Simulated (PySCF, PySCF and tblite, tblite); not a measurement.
# C7H8FN: conformers and averaged spectra

Which conformers does C7H8FN (`NCc1cccc(F)c1`) populate, and what do their averaged NMR parameters look like?

Computed with tblite 0.8.0 (tight binding) and PySCF 2.14.0 (DFT, with response routines of our own); each step states its level. Atoms count from 0 throughout.

### Step 1. The molecule as given

17 atoms, charge 0, multiplicity 1; geometry from: MMFF94s geometry.

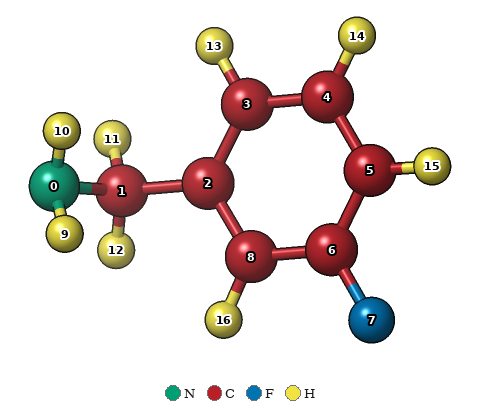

The starting geometry (nitrogen teal, carbon red, fluorine blue, hydrogen yellow), atoms numbered.

### Step 2. GFN2-xTB relaxation, conformer 1

What the job is given:

```
{"job": {"xc": "GFN2-xTB", "basis": "xTB", "kind": "relax"}, "charge": 0, "multiplicity": 1}
N      2.698200    -0.135200     0.284000
C      1.757700    -0.243000    -0.843100
C      0.344800    -0.094300    -0.374300
C     -0.410900    -1.199700     0.025500
C     -1.727600    -1.061600     0.488100
C     -2.312400     0.205200     0.524000
C     -1.566800     1.315800     0.124600
F     -2.118000     2.534800     0.182200
C     -0.251800     1.175100    -0.317100
H      2.548800     0.770800     0.739200
H      2.441500    -0.829000     0.987300
H      1.892600    -1.222300    -1.320800
H      1.996500     0.511600    -1.578400
H      0.037600    -2.201700     0.004500
H     -2.299200    -1.922900     0.795100
H     -3.330600     0.338300     0.883600
H      0.292600     2.070100    -0.614100
```

The run is started by

```console
$ OMP_NUM_THREADS=1 python ens_run.py task.json out
```

The driver reads the study from task.json and runs its stages one after another.

The program printed:

```text
step      E/eV     max force
  0    -726.43365    1.182
  1    -726.47646    0.409
  2    -726.48829    0.244
  3    -726.49803    0.173
  4    -726.50026    0.113
  5    -726.50177    0.082
  6    -726.50260    0.083
  7    -726.50342    0.062
  8    -726.50391    0.059
  9    -726.50427    0.046
 10    -726.50459    0.043
 11    -726.50497    0.049
 12    -726.50539    0.050
 13    -726.50571    0.045
 14    -726.50588    0.028
 15    -726.50588    0.028
 16    -726.50595    0.022
 17    -726.50608    0.017
 18    -726.50611    0.014
 19    -726.50615    0.016
 20    -726.50619    0.021
 21    -726.50624    0.023
 22    -726.50628    0.014
 23    -726.50630    0.010
 24    -726.50632    0.011
 25    -726.50634    0.010
 26    -726.50635    0.009
 27    -726.50637    0.009
 28    -726.50638    0.008
 29    -726.50638    0.007
 30    -726.50639    0.005
 31    -726.50639    0.004
 32    -726.50639    0.005
 33    -726.50640    0.004
 34    -726.50640    0.004
 35    -726.50640    0.003
```

Gain 0.073 eV; displacement 0.03 Å root mean square.

GFN2-xTB relaxation, conformer 2:

What the job is given:

```
{"job": {"xc": "GFN2-xTB", "basis": "xTB", "kind": "relax"}, "charge": 0, "multiplicity": 1}
N     -2.556000     0.215300     0.740000
C     -1.787500     0.233100    -0.498300
C     -0.300300     0.096100    -0.197900
C      0.376600     1.132200     0.462300
C      1.742900     1.011600     0.748300
C      2.434100    -0.126900     0.340000
C      1.762100    -1.140200    -0.322700
F      2.435200    -2.235900    -0.695700
C      0.405400    -1.046100    -0.591800
H     -2.378800    -0.648000     1.249600
H     -3.558000     0.201000     0.504900
H     -1.966500     1.158400    -1.033000
H     -2.123400    -0.587200    -1.127300
H     -0.158200     2.012600     0.792000
H      2.257700     1.822000     1.266300
H      3.497300    -0.228400     0.557600
H     -0.089800    -1.857700    -1.107200
```

The program printed:

```text
step      E/eV     max force
  0    -726.35854    0.835
  1    -726.39618    0.475
  2    -726.40922    0.347
  3    -726.42036    0.258
  4    -726.42628    0.184
  5    -726.43006    0.134
  6    -726.43242    0.143
  7    -726.43447    0.109
  8    -726.43591    0.086
  9    -726.43668    0.058
 10    -726.43706    0.043
 11    -726.43735    0.043
 12    -726.43764    0.051
 13    -726.43794    0.047
 14    -726.43828    0.047
 15    -726.43869    0.068
 16    -726.43923    0.077
 17    -726.43982    0.064
 18    -726.44027    0.053
 19    -726.44054    0.039
 20    -726.44054    0.039
 21    -726.44065    0.031
 22    -726.44087    0.020
 23    -726.44092    0.021
 24    -726.44104    0.021
 25    -726.44111    0.023
 26    -726.44120    0.022
 27    -726.44126    0.026
 28    -726.44132    0.028
 29    -726.44139    0.024
 30    -726.44146    0.020
 31    -726.44151    0.018
 32    -726.44158    0.025
 33    -726.44166    0.036
 34    -726.44178    0.038
 35    -726.44190    0.029
 36    -726.44200    0.019
 37    -726.44207    0.021
 38    -726.44215    0.024
 39    -726.44221    0.022
 40    -726.44226    0.018
 41    -726.44229    0.017
 42    -726.44233    0.019
 43    -726.44238    0.022
 44    -726.44243    0.022
 45    -726.44247    0.017
 46    -726.44251    0.015
 47    -726.44256    0.022
 48    -726.44262    0.026
 49    -726.44267    0.023
 50    -726.44274    0.023
 51    -726.44282    0.026
 52    -726.44292    0.029
 53    -726.44302    0.031
 54    -726.44311    0.023
 55    -726.44318    0.024
 56    -726.44329    0.028
 57    -726.44345    0.037
 58    -726.44366    0.032
 59    -726.44387    0.034
 60    -726.44405    0.038
 61    -726.44425    0.036
 62    -726.44450    0.045
 63    -726.44481    0.051
 64    -726.44517    0.056
 65    -726.44556    0.047
 66    -726.44600    0.058
 67    -726.44626    0.081
 68    -726.44675    0.111
 69    -726.44719    0.072
 70    -726.44791    0.057
 71    -726.44832    0.052
 72    -726.44893    0.070
 73    -726.44935    0.049
 74    -726.44970    0.062
 75    -726.45002    0.043
 76    -726.45046    0.053
 77    -726.45095    0.058
 78    -726.45142    0.047
 79    -726.45175    0.042
 80    -726.45194    0.072
 81    -726.45238    0.052
 82    -726.45280    0.043
 83    -726.45354    0.049
 84    -726.45386    0.037
 85    -726.45408    0.039
 86    -726.45421    0.038
 87    -726.45433    0.036
 88    -726.45451    0.028
 89    -726.45471    0.028
 90    -726.45479    0.017
 91    -726.45484    0.014
 92    -726.45488    0.015
 93    -726.45491    0.016
 94    -726.45495    0.017
 95    -726.45499    0.021
 96    -726.45505    0.021
 97    -726.45513    0.017
 98    -726.45521    0.021
 99    -726.45528    0.018
100    -726.45533    0.017
101    -726.45540    0.018
102    -726.45547    0.017
103    -726.45554    0.017
104    -726.45558    0.011
105    -726.45561    0.014
106    -726.45563    0.011
107    -726.45566    0.009
108    -726.45568    0.009
109    -726.45568    0.010
110    -726.45569    0.009
111    -726.45570    0.009
112    -726.45572    0.007
113    -726.45572    0.007
114    -726.45573    0.005
115    -726.45573    0.005
116    -726.45574    0.005
117    -726.45574    0.004
118    -726.45574    0.004
```

Gain 0.097 eV; displacement 0.36 Å root mean square.

### Step 3. GFN2-xTB relaxation, conformer 3

What the job is given:

```
{"job": {"xc": "GFN2-xTB", "basis": "xTB", "kind": "relax"}, "charge": 0, "multiplicity": 1}
N     -2.610600     0.394400    -0.196200
C     -1.742500    -0.645400     0.293600
C     -0.280500    -0.265500     0.158400
C      0.554300    -0.945300    -0.736800
C      1.897300    -0.590500    -0.854000
C      2.404600     0.470300    -0.117200
C      1.575000     1.162100     0.753500
F      2.072600     2.183800     1.477100
C      0.242000     0.801700     0.899200
H     -3.585100     0.063800    -0.167100
H     -2.402500     0.574500    -1.175800
H     -1.944900    -1.584700    -0.235300
H     -1.957400    -0.841800     1.370600
H      0.175800    -1.782100    -1.322900
H      2.540600    -1.122300    -1.545600
H      3.446800     0.767500    -0.194800
H     -0.392600     1.371400     1.583500
```

The program printed:

```text
step      E/eV     max force
  0    -726.36387    0.940
  1    -726.39645    0.365
  2    -726.40732    0.312
  3    -726.42131    0.272
  4    -726.42502    0.152
  5    -726.42793    0.112
  6    -726.43006    0.165
  7    -726.43213    0.154
  8    -726.43314    0.077
  9    -726.43363    0.053
 10    -726.43396    0.050
 11    -726.43426    0.055
 12    -726.43452    0.047
 13    -726.43477    0.038
 14    -726.43477    0.038
 15    -726.43491    0.029
 16    -726.43525    0.031
 17    -726.43535    0.036
 18    -726.43560    0.038
 19    -726.43586    0.039
 20    -726.43617    0.054
 21    -726.43648    0.054
 22    -726.43679    0.044
 23    -726.43707    0.049
 24    -726.43733    0.045
 25    -726.43755    0.041
 26    -726.43775    0.037
 27    -726.43794    0.034
 28    -726.43811    0.031
 29    -726.43823    0.025
 30    -726.43831    0.017
 31    -726.43835    0.019
 32    -726.43840    0.018
 33    -726.43844    0.018
 34    -726.43849    0.018
 35    -726.43856    0.023
 36    -726.43865    0.031
 37    -726.43876    0.032
 38    -726.43887    0.027
 39    -726.43897    0.025
 40    -726.43904    0.021
 41    -726.43910    0.020
 42    -726.43913    0.016
 43    -726.43916    0.013
 44    -726.43918    0.014
 45    -726.43921    0.019
 46    -726.43927    0.023
 47    -726.43936    0.024
 48    -726.43944    0.021
 49    -726.43951    0.021
 50    -726.43958    0.022
 51    -726.43968    0.030
 52    -726.43986    0.034
 53    -726.44014    0.042
 54    -726.44047    0.046
 55    -726.44082    0.048
 56    -726.44127    0.052
 57    -726.44175    0.052
 58    -726.44233    0.062
 59    -726.44304    0.067
 60    -726.44376    0.066
 61    -726.44124    0.302
 62    -726.44451    0.056
 63    -726.44489    0.050
 64    -726.44428    0.212
 65    -726.44628    0.042
 66    -726.44676    0.042
 67    -726.44699    0.162
 68    -726.44773    0.044
 69    -726.44799    0.044
 70    -726.44858    0.045
 71    -726.44877    0.039
 72    -726.44902    0.034
 73    -726.44935    0.042
 74    -726.44971    0.051
 75    -726.45001    0.037
 76    -726.45021    0.035
 77    -726.45034    0.043
 78    -726.45050    0.037
 79    -726.45083    0.035
 80    -726.45110    0.037
 81    -726.45140    0.050
 82    -726.45163    0.043
 83    -726.45186    0.034
 84    -726.45206    0.042
 85    -726.45228    0.041
 86    -726.45255    0.046
 87    -726.45292    0.042
 88    -726.45321    0.036
 89    -726.45349    0.035
 90    -726.45367    0.029
 91    -726.45384    0.028
 92    -726.45401    0.031
 93    -726.45414    0.025
 94    -726.45424    0.025
 95    -726.45431    0.021
 96    -726.45438    0.014
 97    -726.45441    0.012
 98    -726.45445    0.013
 99    -726.45447    0.011
100    -726.45449    0.010
101    -726.45451    0.009
102    -726.45452    0.009
103    -726.45454    0.010
104    -726.45455    0.010
105    -726.45457    0.008
106    -726.45458    0.006
107    -726.45458    0.005
108    -726.45459    0.005
109    -726.45459    0.005
110    -726.45459    0.003
```

The energy fell by 0.091 eV, and the atoms moved 0.38 Å (root mean square).

### Step 4. DFT optimisation, start 1: PBE0-D3(BJ)/def2-SVP

What the job is given:

```
{"job": {"kind": "geom", "xc": "PBE0", "basis": "def2-SVP", "d3": "d3bj", "grid": 1, "maxiter": 40}, "charge": 0, "multiplicity": 1}
N      2.684985    -0.132645     0.289354
C      1.749225    -0.245544    -0.822919
C      0.308411    -0.092309    -0.397665
C     -0.429803    -1.195226     0.016697
C     -1.725957    -1.048548     0.478833
C     -2.309593     0.204919     0.541101
C     -1.564663     1.295182     0.131360
F     -2.120003     2.525465     0.185382
C     -0.269691     1.169253    -0.333224
H      2.587640     0.773431     0.736344
H      2.483633    -0.841119     0.987772
H      1.903464    -1.224912    -1.283226
H      2.011676     0.525322    -1.551918
H      0.015696    -2.178471    -0.029209
H     -2.288201    -1.915296     0.791618
H     -3.318255     0.344678     0.895377
H      0.274438     2.047850    -0.645587
```

The program printed:

```text
step      E/eV     max force
  0    -11574.93441   1.0179
  1    -11574.97925   0.1891
  2    -11574.98020   0.0167
```

It took 38 s on 1 thread of Arm Neoverse V1, shared host; peak memory 0.66 GiB.

Gain 0.046 eV; displacement 0.02 Å root mean square.

### Step 5. DFT optimisation, start 2: PBE0-D3(BJ)/def2-SVP

What the job is given:

```
{"job": {"kind": "geom", "xc": "PBE0", "basis": "def2-SVP", "d3": "d3bj", "grid": 1, "maxiter": 40}, "charge": 0, "multiplicity": 1}
N     -2.509634     0.599881     0.648811
C     -1.784955     0.028370    -0.476111
C     -0.306928    -0.027353    -0.190853
C      0.289678     0.941093     0.607295
C      1.647660     0.902523     0.867608
C      2.437527    -0.100556     0.331949
C      1.831476    -1.054717    -0.462965
F      2.586603    -2.042916    -0.993166
C      0.475939    -1.038361    -0.730705
H     -2.404076     0.010410     1.468058
H     -3.498299     0.664961     0.434764
H     -1.950265     0.687724    -1.336803
H     -2.134941    -0.978838    -0.760297
H     -0.330478     1.719365     1.022499
H      2.098665     1.659817     1.490843
H      3.497892    -0.151510     0.520647
H      0.047138    -1.807863    -1.354472
```

The program printed:

```text
step      E/eV     max force
  0    -11574.96045   1.0107
  1    -11575.00150   0.2764
  2    -11575.00133   0.1703
  3    -11575.00399   0.0429
  4    -11575.00349   0.1740
  5    -11575.00466   0.0371
  6    -11575.00479   0.0132
```

Run time: 89 s. Hardware: 1 thread of Arm Neoverse V1, shared host; peak memory 0.66 GiB.

Gain 0.044 eV; displacement 0.07 Å root mean square.

### Step 6. DFT optimisation, start 3: PBE0-D3(BJ)/def2-SVP

What the job is given:

```
{"job": {"kind": "geom", "xc": "PBE0", "basis": "def2-SVP", "d3": "d3bj", "grid": 1, "maxiter": 40}, "charge": 0, "multiplicity": 1}
N     -2.588658     0.454577     0.216877
C     -1.723759    -0.708481     0.098272
C     -0.365598    -0.434731     0.689714
C      0.765751    -1.078555     0.203968
C      2.010319    -0.834589     0.758008
C      2.148841     0.061237     1.803730
C      1.014388     0.695128     2.275974
F      1.134659     1.572857     3.296598
C     -0.237317     0.462196     1.741278
H     -3.557227     0.167819     0.299770
H     -2.503554     1.039435    -0.607955
H     -1.597377    -1.060809    -0.940279
H     -2.193448    -1.522061     0.664397
H      0.671923    -1.777220    -0.614739
H      2.880890    -1.341964     0.370712
H      3.108949     0.270551     2.247595
H     -1.105597     0.969632     2.128544
```

The program printed:

```text
step      E/eV     max force
  0    -11574.93318   0.9246
  1    -11574.98647   0.4390
  2    -11574.97472   0.6253
  3    -11574.99792   0.4450
  4    -11574.99707   0.3560
  5    -11575.00749   0.2056
  6    -11575.00918   0.2104
  7    -11575.01170   0.1455
  8    -11575.01142   0.3868
  9    -11575.01328   0.0645
 10    -11575.01302   0.1437
 11    -11575.01345   0.0538
 12    -11575.01348   0.0474
 13    -11575.01351   0.0059
```

Wall time 2.9 min (1 thread of Arm Neoverse V1, shared host); peak memory 0.66 GiB.

The energy fell by 0.080 eV, and the atoms moved 0.12 Å (root mean square).

### Step 7. DFT optimisation, start 4: PBE0-D3(BJ)/def2-SVP

What the job is given:

```
{"job": {"kind": "geom", "xc": "PBE0", "basis": "def2-SVP", "d3": "d3bj", "grid": 1, "maxiter": 40}, "charge": 0, "multiplicity": 1}
N     -2.618694     0.397454    -0.193584
C     -1.737174    -0.649724     0.305096
C     -0.432292    -0.078217     0.794902
C      0.772648    -0.361039     0.132074
C      1.981016     0.171631     0.591518
C      1.996070     0.993791     1.716577
C      0.804125     1.278493     2.371848
F      0.819671     2.071035     3.451853
C     -0.403174     0.753542     1.923941
H     -3.580423     0.065161    -0.169746
H     -2.399012     0.576515    -1.172374
H     -1.559203    -1.381931    -0.490828
H     -2.226085    -1.186350     1.126106
H      0.778407    -0.999514    -0.748945
H      2.908257    -0.054350     0.071243
H      2.925269     1.415585     2.085193
H     -1.319924     1.002204     2.451368
```

The program printed:

```text
step      E/eV     max force
  0    -11574.87405   0.6279
  1    -11574.92532   0.4575
  2    -11574.95498   0.5622
  3    -11574.96114   0.5785
  4    -11574.95467   1.0106
  5    -11574.97361   0.2508
  6    -11574.98110   0.1238
  7    -11574.98813   0.2917
  8    -11574.99446   0.2623
  9    -11574.99498   0.7486
 10    -11575.00131   0.2903
 11    -11575.00210   0.3418
 12    -11575.00488   0.1764
 13    -11575.00569   0.2353
 14    -11575.00660   0.1161
 15    -11575.00879   0.1128
 16    -11575.00987   0.2326
 17    -11575.01080   0.2065
 18    -11575.01216   0.1042
 19    -11575.01262   0.0805
 20    -11575.01280   0.0729
 21    -11575.01288   0.0204
```

Run time: 4.6 min. Hardware: 1 thread of Arm Neoverse V1, shared host; peak memory 0.66 GiB.

The energy fell by 0.139 eV, and the atoms moved 0.43 Å (root mean square).

### Step 8. Shieldings, conformer 1: wB97X-D/pcSseg-1 in chloroform

What the job is given:

```
{"job": {"xc": "wB97X-D", "basis": "pcSseg-1", "solvent": "chloroform", "kind": "nmr", "pop": true}, "charge": 0, "multiplicity": 1}
N      2.722089    -0.135058     0.280167
C      1.762095    -0.241683    -0.804746
C      0.315831    -0.093148    -0.389418
C     -0.431636    -1.204413     0.019163
C     -1.738098    -1.052648     0.480205
C     -2.325646     0.209571     0.542163
C     -1.577107     1.305907     0.130809
F     -2.124467     2.520606     0.175860
C     -0.274120     1.173661    -0.331056
H      2.617133     0.765348     0.745632
H      2.517070    -0.835565     0.991240
H      1.900371    -1.217896    -1.296712
H      2.005848     0.521902    -1.561223
H      0.015903    -2.201200    -0.030883
H     -2.312158    -1.928520     0.792577
H     -3.347719     0.356961     0.895676
H      0.267613     2.068207    -0.649363
```

The program printed:

```text
coarse grid: 14712 points
cycle   1  E = -425.8404179545  dE =  1.751e+00  |g| = 5.490e-01  |ddm| = 3.904e+00
cycle   2  E = -425.8581343113  dE = -1.772e-02  |g| = 5.388e-01  |ddm| = 8.194e-01
cycle   3  E = -425.9039962001  dE = -4.586e-02  |g| = 5.819e-02  |ddm| = 3.642e-01
cycle   4  E = -425.9045981806  dE = -6.020e-04  |g| = 2.641e-02  |ddm| = 7.044e-02
cycle   5  E = -425.9047381715  dE = -1.400e-04  |g| = 7.073e-03  |ddm| = 3.112e-02
cycle   6  E = -425.9047492356  dE = -1.106e-05  |g| = 1.439e-03  |ddm| = 7.819e-03
cycle   7  E = -425.9047499186  dE = -6.831e-07  |g| = 5.179e-04  |ddm| = 2.301e-03
final grid: 144032 points
cycle   8  E = -425.9644078807  dE = -2.009e-04  |g| = 6.299e-03  |ddm| = 6.161e-02
cycle   9  E = -425.9644101464  dE = -2.266e-06  |g| = 6.219e-03  |ddm| = 1.258e-02
cycle  10  E = -425.9644161142  dE = -5.968e-06  |g| = 5.956e-04  |ddm| = 4.387e-03
cycle  11  E = -425.9644161926  dE = -7.844e-08  |g| = 3.306e-04  |ddm| = 1.270e-03
cycle  12  E = -425.9644162164  dE = -2.372e-08  |g| = 6.926e-05  |ddm| = 3.491e-04
cycle  13  E = -425.9644162183  dE = -1.939e-09  |g| = 2.474e-05  |ddm| = 1.415e-04
cycle  14  E = -425.9644162186  dE = -3.481e-10  |g| = 8.588e-06  |ddm| = 6.711e-05
converged SCF energy = -425.9644162186

GIAO shielding tensors (ppm)
atom      isotropic    diamagn.    paramagn.     s11        s22        s33       span
  0 N      214.621     319.385    -104.764    192.142    217.118    234.604     42.462
  1 C      134.383     241.554    -107.171    118.512    132.169    152.468     33.957
  2 C       27.309     262.843    -235.534    -64.528    -23.183    169.637    234.164
  3 C       54.433     253.452    -199.019    -48.745     45.256    166.788    215.533
  4 C       46.351     256.123    -209.772    -63.084     28.407    173.728    236.812
  5 C       64.571     257.723    -193.152    -21.780     47.855    167.639    189.420
  6 C       12.534     255.155    -242.621    -80.656     33.024     85.236    165.892
  7 F      301.278     478.295    -177.017    231.109    304.419    368.307    137.198
  8 C       63.360     255.189    -191.828    -18.241     51.821    156.501    174.741
  9 H       30.691      32.499      -1.808     24.103     29.439     38.530     14.427
 10 H       30.717      32.530      -1.813     24.249     29.326     38.576     14.327
 11 H       27.765      29.381      -1.617     23.497     27.470     32.327      8.830
 12 H       27.806      29.248      -1.441     23.516     27.681     32.223      8.707
 13 H       24.065      33.025      -8.960     20.604     23.586     28.004      7.400
 14 H       23.718      30.041      -6.323     20.332     24.569     26.254      5.921
 15 H       24.136      28.875      -4.738     20.630     24.953     26.826      6.196
 16 H       24.152      32.142      -7.990     20.373     23.575     28.507      8.133
```

Wall time 45 s (1 thread of Arm Neoverse V1, shared host); peak memory 1.3 GiB.

In short: HOMO -8.73 eV, LUMO 1.20 eV; dipole 1.63 D.

Orbitals, density, ELF and potential are computed afterwards from the orbital file.

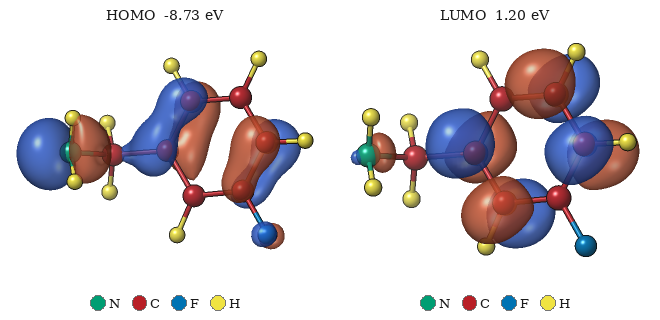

wB97X-D/pcSseg-1 orbitals near the gap, drawn at the value that encloses 70 % of each; the two colours are the two signs.

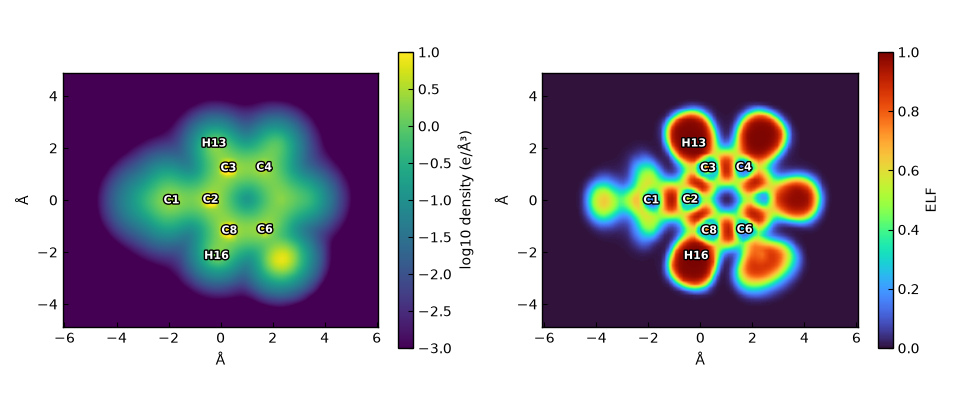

Density (left) and ELF (right) in a plane through or near 8 of the atoms.

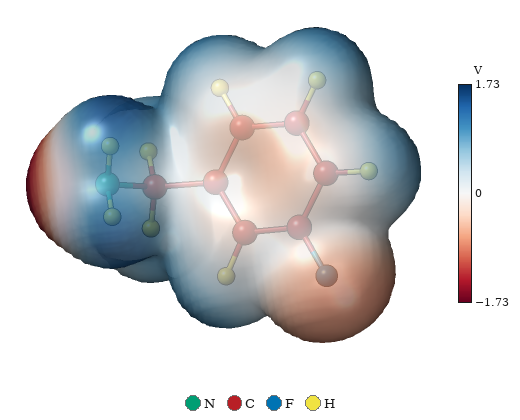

The potential that a unit positive charge feels on the 0.002 e/bohr³ surface, from -1.73 V near N0 to 1.38 V near H10.

(Part 1 of 3 ends here.)
